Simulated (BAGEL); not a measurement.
**PBE0/cc-pVDZ (density fitting with qzvpp-jkfit) run of C3H5Cl (1-chloro-1-propene(Z))**

What is the energy change on altering one bond length of C3H5Cl (1-chloro-1-propene(Z)) at PBE0/cc-pVDZ (density fitting with qzvpp-jkfit)? 

Program for the calculation: BAGEL 1.2.2.

**1. Starting point**

C3H5Cl has 9 atoms, charge 0, and is taken as a singlet. As SMILES, `C/C=C\Cl`. The coordinates come from a GFN2-xTB relaxation.

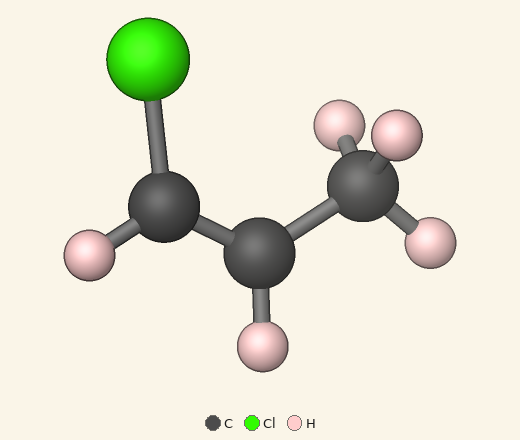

Viewed from a chosen angle; carbon dark grey, chlorine green, hydrogen pink.

**2. The energy at PBE0/cc-pVDZ (density fitting with qzvpp-jkfit)**

The input, input.json:

```json
{ "bagel": [

{
  "title": "molecule",
  "basis": "cc-pvdz.json",
  "df_basis": "qzvpp-jkfit",
  "angstrom": true,
  "geometry": [
    { "atom": "C", "xyz": [   -0.033910,    0.957710,   -0.614560 ] },
    { "atom": "C", "xyz": [    0.580520,   -0.195560,    0.107930 ] },
    { "atom": "C", "xyz": [   -0.106820,   -1.136210,    0.733580 ] },
    { "atom": "Cl", "xyz": [   -1.830200,   -1.137480,    0.788740 ] },
    { "atom": "H", "xyz": [   -0.689930,    0.600050,   -1.407260 ] },
    { "atom": "H", "xyz": [   -0.644450,    1.547920,    0.068060 ] },
    { "atom": "H", "xyz": [    0.727880,    1.597630,   -1.048940 ] },
    { "atom": "H", "xyz": [    1.658250,   -0.265500,    0.119680 ] },
    { "atom": "H", "xyz": [    0.338660,   -1.968580,    1.252780 ] }
  ]
},
{ "title": "ks", "xc_func": "pbe0" },
{ "title": "print", "file": "orbitals.molden", "orbitals": true }

]}
```

The basis set cc-pVDZ is read from a file made from the Basis Set Exchange's data (not shown).

On the command line:

```sh
$ BAGEL_NUM_THREADS=1 BAGEL input.json > input.out
```

Log:

```text
* using 1 threads per process

  ===============================================================
  ===============================================================

  *** Geometry ***

  { "atom" : "C", "xyz" : [     -0.064081,      1.809810,     -1.161350 ] },
  { "atom" : "C", "xyz" : [      1.097024,     -0.369555,      0.203958 ] },
  { "atom" : "C", "xyz" : [     -0.201861,     -2.147126,      1.386265 ] },
  { "atom" : "Cl", "xyz" : [     -3.458577,     -2.149526,      1.490503 ] },
  { "atom" : "H", "xyz" : [     -1.303779,      1.133930,     -2.659336 ] },
  { "atom" : "H", "xyz" : [     -1.217834,      2.925145,      0.128615 ] },
  { "atom" : "H", "xyz" : [      1.375494,      3.019083,     -1.982209 ] },
  { "atom" : "H", "xyz" : [      3.133638,     -0.501722,      0.226162 ] },
  { "atom" : "H", "xyz" : [      0.639975,     -3.720077,      2.367411 ] },

  Number of auxiliary basis functions:      443

  Since a DF basis is specified, we compute 2- and 3-index integrals:
    o Being stored without compression. Storage requirement is 0.026 GB

  Number of basis functions:       85
  Number of electrons      :       40

    * METHOD: MOLECULE                             0.17

  *** Kohn-Sham DFT ***

    * Removing 16951 points whose weight is below 1.00e-10
    * Grid points: 117203

  === Nuclear Repulsion ===
   147.8611517779

       - DIIS with orbital gradients will be used.

  === KS iteration (pbe0 / cc-pvdz.json) ===
      0       -532.68714320          0.12581107           0.31
      1       -516.19280288          0.18517558           0.32
      2       -524.84155390          0.10636659           0.34
      3       -537.18534754          0.13599559           0.28
      4       -553.16227838          0.11711610           0.29
      5       -553.48535204          0.13229376           0.31
      6       -553.54162437          0.13280094           0.32
      7       -562.28775770          0.11437152           0.29
      8       -516.92800133          0.12765349           0.29
      9       -567.75607850          0.10472983           0.29
     10       -574.16546561          0.06386389           0.30
     11       -575.38391782          0.05421528           0.29
     12       -573.11583219          0.07085827           0.31
     13       -572.14984712          0.07293766           0.29
     14       -575.63214597          0.05277221           0.29
     15       -577.16095748          0.01028487           0.29
     16       -577.19498854          0.00583525           0.29
     17       -577.21775321          0.00075670           0.29
     18       -577.21798654          0.00025740           0.33
     19       -577.21801856          0.00009221           0.31
     20       -577.21802203          0.00002340           0.29
     21       -577.21802243          0.00000581           0.31
     22       -577.21802241          0.00000887           0.29
     23       -577.21802245          0.00000097           0.30
     24       -577.21802245          0.00000022           0.30
     25       -577.21802245          0.00000008           0.33
     26       -577.21802245          0.00000004           0.30
     27       -577.21802245          0.00000001           0.30
    * SCF iteration converged.

    * Permanent dipole moment:
           (   -0.550284,    -0.176996,     0.131498) a.u.

    * METHOD: KS                                   9.16

    * METHOD: PRINT                                0.01

  ===============================================================
```

It took 9.9 s on 1 thread of Intel Xeon 6975P-C (Granite Rapids), shared host; peak memory 0.45 GiB.

**3. The distorted shape at the same level**

The input, input.json:

```json
{ "bagel" : [

{
  "title" : "molecule",
  "basis" : "cc-pvdz.json",
  "df_basis" : "qzvpp-jkfit",
  "angstrom" : true,
  "geometry" : [
    { "atom" : "C", "xyz" : [       0.294096,       1.136538,      -0.218215 ] },
    { "atom" : "C", "xyz" : [       0.908526,      -0.016732,       0.504275 ] },
    { "atom" : "C", "xyz" : [       0.221186,      -0.957382,       1.129925 ] },
    { "atom" : "Cl", "xyz" : [      -1.502194,      -0.958652,       1.185085 ] },
    { "atom" : "H", "xyz" : [      -0.689930,       0.600050,      -1.407260 ] },
    { "atom" : "H", "xyz" : [      -0.316444,       1.726748,       0.464405 ] },
    { "atom" : "H", "xyz" : [       1.055886,       1.776458,      -0.652595 ] },
    { "atom" : "H", "xyz" : [       1.986256,      -0.086672,       0.516025 ] },
    { "atom" : "H", "xyz" : [       0.666666,      -1.789752,       1.649125 ] }
  ]
},

{ "title" : "ks", "xc_func" : "pbe0" },

{ "title" : "print", "file" : "orbitals.molden", "orbitals" : true }

]}
```

The basis set cc-pVDZ is read from a file made from the Basis Set Exchange's data (not shown).

On the command line:

```sh
$ BAGEL_NUM_THREADS=1 BAGEL input.json > input.out
```

Log:

```text
* using 1 threads per process

  ===============================================================
  ===============================================================

  *** Geometry ***

  { "atom" : "C", "xyz" : [      0.555761,      2.147746,     -0.412367 ] },
  { "atom" : "C", "xyz" : [      1.716865,     -0.031619,      0.952942 ] },
  { "atom" : "C", "xyz" : [      0.417981,     -1.809190,      2.135249 ] },
  { "atom" : "Cl", "xyz" : [     -2.838735,     -1.811590,      2.239486 ] },
  { "atom" : "H", "xyz" : [     -1.303779,      1.133930,     -2.659336 ] },
  { "atom" : "H", "xyz" : [     -0.597992,      3.263081,      0.877598 ] },
  { "atom" : "H", "xyz" : [      1.995335,      3.357019,     -1.233226 ] },
  { "atom" : "H", "xyz" : [      3.753480,     -0.163786,      0.975146 ] },
  { "atom" : "H", "xyz" : [      1.259816,     -3.382141,      3.116395 ] },

  Number of auxiliary basis functions:      443

  Since a DF basis is specified, we compute 2- and 3-index integrals:
    o Being stored without compression. Storage requirement is 0.026 GB

  Number of basis functions:       85
  Number of electrons      :       40

    * METHOD: MOLECULE                             0.20

  *** Kohn-Sham DFT ***

    * Removing 16410 points whose weight is below 1.00e-10
    * Grid points: 117744

  === Nuclear Repulsion ===
   146.2689682172

       - DIIS with orbital gradients will be used.

  === KS iteration (pbe0 / cc-pvdz.json) ===
      0       -526.79389469          0.12092848           0.30
      1       -394.47512303          0.21758490           0.30
      2       -469.36359425          0.10374858           0.33
      3       -528.15425582          0.14602277           0.29
      4       -545.30291390          0.13231343           0.29
      5       -547.03238313          0.13300856           0.31
      6       -546.36134366          0.13407777           0.30
      7       -545.88044843          0.13891943           0.30
      8       -516.15308135          0.11725211           0.29
      9       -559.91167880          0.12380295           0.30
     10       -558.76921127          0.14578159           0.29
     11       -558.76594616          0.14863621           0.29
     12       -557.64664753          0.14993793           0.30
     13       -548.10077544          0.14168215           0.30
     14       -511.72962027          0.12374559           0.36
     15       -559.07883185          0.12123882           0.33
     16       -571.76614210          0.06450015           0.30
     17       -576.27168524          0.03643797           0.29
     18       -576.17842362          0.03282849           0.30
     19       -576.88417161          0.01794615           0.31
     20       -577.12493781          0.00607328           0.31
     21       -577.14234759          0.00286353           0.31
     22       -577.14642802          0.00051311           0.31
     23       -577.14651916          0.00034594           0.30
     24       -577.14658378          0.00004685           0.31
     25       -577.14658467          0.00002304           0.31
     26       -577.14658491          0.00000988           0.31
     27       -577.14658496          0.00000588           0.31
     28       -577.14658497          0.00000106           0.31
     29       -577.14658498          0.00000036           0.31
     30       -577.14658498          0.00000007           0.30
     31       -577.14658498          0.00000002           0.31
     32       -577.14658498          0.00000001           0.32
    * SCF iteration converged.

    * Permanent dipole moment:
           (   -0.624646,    -0.141543,    -0.056949) a.u.

    * METHOD: KS                                  10.66

    * METHOD: PRINT                                0.01

  ===============================================================
```

It took 11 s on 1 thread of Intel Xeon 6975P-C (Granite Rapids), shared host; peak memory 0.46 GiB.

**4. Summary of results**

Level: PBE0/cc-pVDZ (density fitting with qzvpp-jkfit).

```
                                                         quantity          value
                                        first shape: total energy  -577.21802 Eh
                                       first shape: dipole moment         1.51 D
                                         first shape: HOMO energy       -7.06 eV
                                         first shape: LUMO energy        0.27 eV
                                       first shape: HOMO–LUMO gap        7.33 eV
                                    distorted shape: total energy  -577.14658 Eh
                                   distorted shape: dipole moment         1.63 D
                                     distorted shape: HOMO energy       -7.05 eV
                                     distorted shape: LUMO energy       -0.74 eV
                                   distorted shape: HOMO–LUMO gap        6.31 eV
energy change with the C1–H5 bond stretched from 1.089 to 1.634 Å       1.944 eV
```

With the C1–H5 bond stretched from 1.089 to 1.634 Å the energy rises by 1.94 eV (188 kJ/mol). The first shape isn't relaxed at this level, so the change isn't measured from a minimum.
